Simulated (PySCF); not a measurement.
**[GeF3]− (SMILES [F][Ge-]([F])[F]) at SVWN5/def2-SVP**

What is the vertical ionisation energy of [GeF3]− at SVWN5/def2-SVP? The job is set up through a Python script.

The results are computed with PySCF 2.14.0.

## Step 1: The structure to begin with

The species is [GeF3]− (4 atoms), meant as a singlet with charge -1. As SMILES, `[F][Ge-]([F])[F]`. The shape comes from GFN2-xTB, which is rough for such elements, and wasn't checked as a minimum.

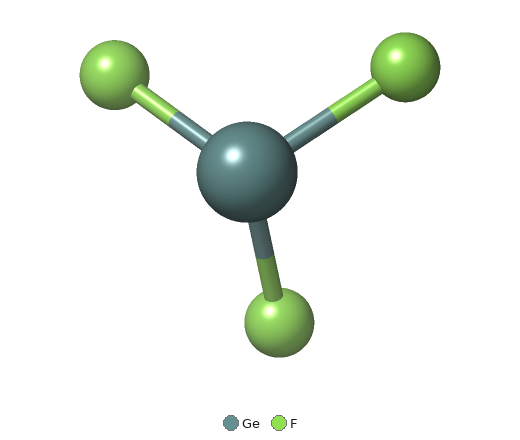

The structure, seen from a chosen angle (germanium teal, fluorine green).

## Step 2: The energy at SVWN5/def2-SVP

calc.py reads:

```python
from pyscf import gto, dft

mol = gto.Mole()
mol.atom = '''
Ge      -0.007690       0.004630       0.667770
F        1.806220      -0.034700      -0.209550
F       -0.868040       1.590930      -0.240550
F       -0.930480      -1.560860      -0.217670
'''
mol.spin = 0
mol.charge = -1
mol.basis = 'def2-svp'
mol.verbose = 3
mol.max_memory = 1860
mol.build()

calc0 = dft.RKS(mol)
calc0.xc = 'svwn'
calc0.grids.level = 1
calc0.conv_tol = 1e-10
calc0.kernel()
if not calc0.converged:
    calc0 = calc0.newton().run(calc0.mo_coeff, calc0.mo_occ)

energy = calc0.e_tot
print('E(%s) = %.9f' % ('SVWN5', energy))
```

Run with:

```sh
$ OMP_NUM_THREADS=1 python calc.py
```

The log of the run:

```text
converged SCF energy = -2371.13633434859
E(SVWN5) = -2371.136334349
```

It took 1.9 s on 1 thread of Arm Neoverse V1, shared host; peak memory 0.16 GiB.

## Step 3: Doublet neutral GeF3, same level

input.py reads:

```python
from pyscf import gto, dft

molecule = gto.Mole()
molecule.atom = '''
Ge    -0.007690     0.004630     0.667770
F      1.806220    -0.034700    -0.209550
F     -0.868040     1.590930    -0.240550
F     -0.930480    -1.560860    -0.217670
'''
molecule.charge = 0
molecule.max_memory = 1860
molecule.verbose = 3
molecule.basis = 'def2-svp'
molecule.spin = 1
molecule.build()

mf = dft.UKS(molecule, xc='svwn')
mf.grids.level = 1
mf.conv_tol = 1e-10
mf.kernel()
if not mf.converged:
    mf = mf.newton().run(mf.mo_coeff, mf.mo_occ)

e_final = mf.e_tot
print(f'total energy: {e_final:.8f} hartree')
```

Run with:

```sh
$ OMP_NUM_THREADS=1 python input.py
```

The log of the run:

```text
converged SCF energy = -2370.98095602349  <S^2> = 0.75184298  2S+1 = 2.0018421
total energy: -2370.98095602 hartree
```

Run time: 2.8 s. Hardware: 1 thread of Arm Neoverse V1, shared host; peak memory 0.17 GiB.

## Step 4: What came out

At SVWN5/def2-SVP:

| quantity | value |
| --- | --- |
| singlet [GeF3]−: total energy | -2371.13633 Eh |
| singlet [GeF3]−: HOMO energy | -0.65 eV |
| singlet [GeF3]−: LUMO energy | 4.49 eV |
| singlet [GeF3]−: HOMO–LUMO gap (to an unbound level, set by the basis) | 5.14 eV |
| doublet neutral GeF3: total energy | -2370.98096 Eh |
| doublet neutral GeF3: dipole moment | 3.16 D |
| doublet neutral GeF3: HOMO energy (highest over α and β) | -8.58 eV |
| doublet neutral GeF3: LUMO energy (lowest over α and β) | -7.83 eV |
| doublet neutral GeF3: ⟨S²⟩ | 0.752 |
| vertical detachment energy (to the doublet neutral) | 4.228 eV |

In words: The vertical ionisation energy comes to 4.23 eV (408 kJ/mol). −ε(HOMO) before ionisation, 0.65 eV, is 3.58 eV below this ionisation energy. Mulliken charges (singlet [GeF3]−) run from -0.47 on F4 to +0.41 on Ge1. Mulliken charges (doublet neutral GeF3) run from -0.29 on F2 to +0.88 on Ge1; they depend strongly on the basis.
